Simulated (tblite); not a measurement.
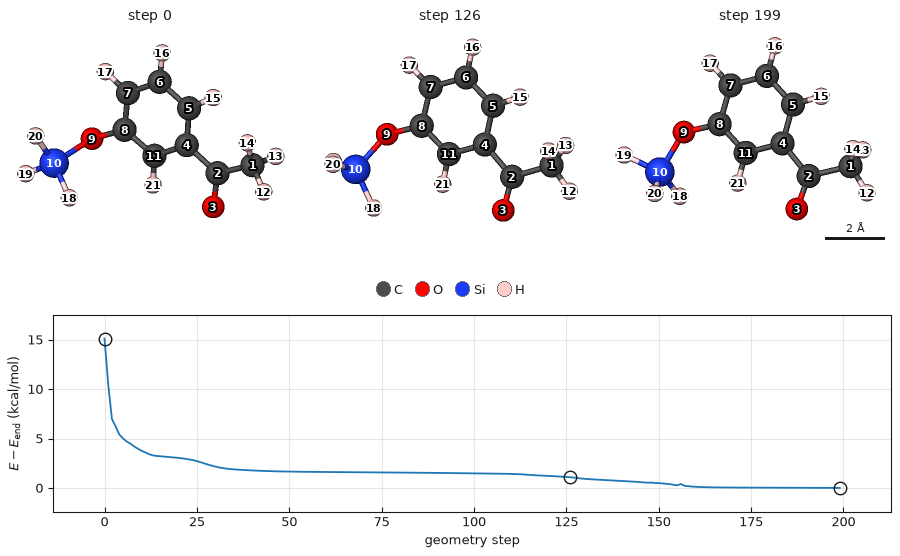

Frames of a relaxation of C8H10O2Si, marked on the history of the run. The picture is a ball-and-stick view, seen at a tilt.

Level of theory: GFN2-xTB geometry optimisation, gas phase in tblite 0.8.0. 

### Describe the path.

Over 199 geometry steps the energy falls by 15.1 kcal/mol. The largest move after the best rigid fit is that of H20, 2.09 Å. By element the largest moves are H 2.09 Å, O 1.11 Å, C 0.64 Å, Si 0.47 Å. Some distances before and after: O9–Si10 1.728 → 1.631 Å, C2–O3 1.277 → 1.210 Å, C1–C2 1.459 → 1.509 Å, C1–H13 1.125 → 1.087 Å. Among the angles between lasting bonds that change: C8–O9–Si10 119.4° → 133.9°, O9–Si10–H19 108.1° → 98.4°, C1–C2–C4 124.4° → 116.9°. Among other motions, torsion angles change about C8–O9 by about 80°, C1–C2 by about 40°. The run took 2 s on 1 thread of Arm Neoverse V1, on a shared host. From step 0 to 126: H20 moves most (1.00 Å), energy −14.0 kcal/mol. From step 126 to 199: H atoms move most (1.21 Å), energy −1.08 kcal/mol.

```tsv
step	E − E(0), kcal/mol
0	0.00
1	-4.61
2	-8.11
3	-8.88
4	-9.69
5	-10.09
6	-10.41
7	-10.62
8	-10.90
9	-11.13
10	-11.33
20	-12.06
30	-12.94
40	-13.33
50	-13.45
60	-13.49
70	-13.52
80	-13.55
90	-13.58
100	-13.62
109	-13.67
119	-13.86
129	-14.15
139	-14.37
149	-14.60
159	-14.96
169	-15.06
179	-15.08
189	-15.09
199	-15.10
```
